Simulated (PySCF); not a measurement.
## Electronic structure of C$_{4}$H$_{12}$BNSi in real space

Input file:

```
{"job": {"kind": "nmr", "xc": "PBE0", "basis": "pcSseg-1"}, "charge": 0, "multiplicity": 1}
C      1.127991     2.144543    -1.124616
N      1.157077     1.012159    -0.894861
B      1.160968    -0.371902    -0.530418
C      2.259394    -0.570671     0.670794
Si    -0.718073    -0.758492     0.090570
C     -2.012583    -0.451059    -1.286692
C     -1.243060     0.338384     1.570428
H      1.045975     3.172387    -1.324170
H      1.434278    -0.993539    -1.509496
H      3.269238    -0.329968     0.342509
H      2.265985    -1.604712     1.004808
H      2.041751     0.049341     1.538138
H     -0.914990    -2.160792     0.534812
H     -1.858591    -1.124191    -2.124100
H     -1.951308     0.563707    -1.671225
H     -3.025249    -0.602451    -0.926326
H     -0.600683     0.169800     2.429159
H     -1.185210     1.395457     1.322942
H     -2.262714     0.131250     1.880282
```

Launched as:

```sh
OMP_NUM_THREADS=1 python probes_run.py task.json out
```

Geometry: GFN2-xTB.

Computed with PySCF, PBE0/pcSseg-1, SCF density, gas phase, non-relativistic.

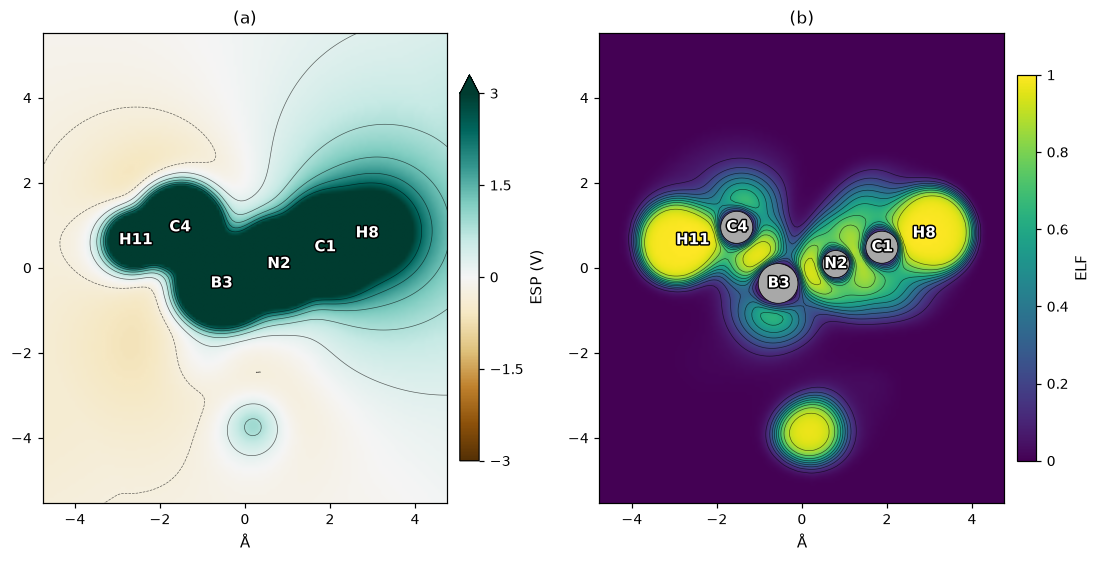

Figure 1. (a) molecular electrostatic potential; (b) ELF on the plane of atoms N2, B3 and C4. Grey discs cover the atomic cores in the ELF map.

Q: What do the fields say about this system?

A: Atoms in the plane: C, N, B and H.
C–N (1.16 Å): the ELF peaks at about 0.85 between the atoms: a multiple bond.
B–N (1.43 Å): the ELF peaks at about 0.95 between the atoms (a shared but strongly polarised pair).
C–B (1.64 Å): the ELF peaks at about 0.95 between the atoms: localised, covalent bonding.
C–H (1.05 Å): the ELF climbs to about 1 towards the hydrogen, as it does in any bond to H; a covalent bond by its length.
In this plane, outside the dense part of the molecule, the potential is most negative (−0.7 V) near H13, which lies off the plane.

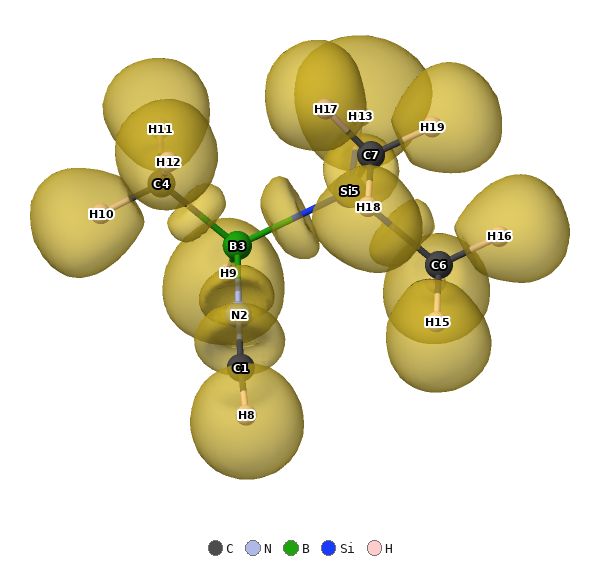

Figure 2. Isosurface of the ELF at 0.8 (yellow), seen across its widest extent. Only the valence region is drawn (cores and ρ < 0.01 e/Å³ removed).

Q: Where are the electrons localised?

A: The ELF exceeds this value in one region between bonded B–C atoms (shared pairs), one region between bonded B–N atoms (shared pairs), one region between bonded B–Si atoms (shared pairs), one region between bonded C–N atoms (shared pairs), two regions between bonded C–Si atoms (shared pairs) and twelve regions around hydrogen nuclei.

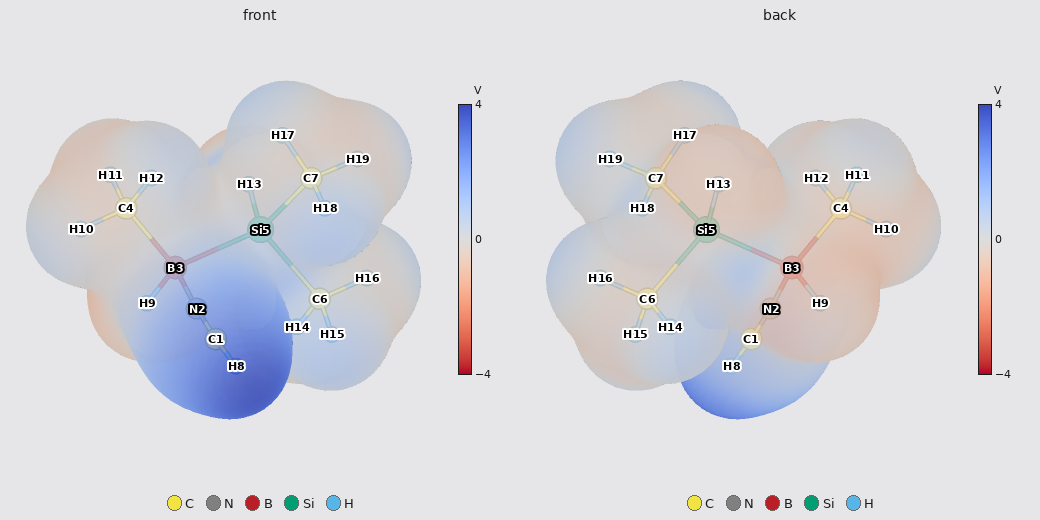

Figure 3. The electrostatic potential painted on the density surface at 0.004 e/bohr³, seen from the front and from behind; the colour scale runs from red (negative) to blue (positive).

Q: Describe the electrostatic potential map.

A: The most negative region (about −0.8 V) lies over H9, the most positive (about +3.8 V) over H8.

The PBE0/pcSseg-1 NMR shielding run behind this (19 atoms in its input) needed 70 s on one thread of Arm Neoverse N1, with a peak memory of 0.85 GiB. The host was shared with other jobs.
